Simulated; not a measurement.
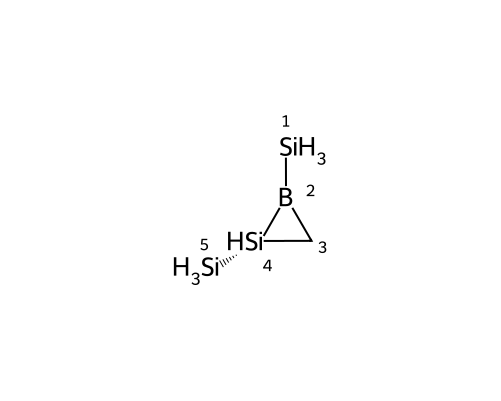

A structural formula, with wedges where it has stereocentres; small numbers name the atoms. The configuration is that of a computed structure (PBE0-D4/def2-TZVP).

**What are the Cahn–Ingold–Prelog descriptors?**

Si4: R.

**Give a SMILES with the stereochemistry.**

[SiH3]B1C[Si@@H]1[SiH3]

Run time: the PBE0-D4/def2-TZVP relaxation behind this (14 atoms in its input) needed 47 s on 4 threads of Arm Neoverse V2. The host was shared with other jobs. The program was a development build.
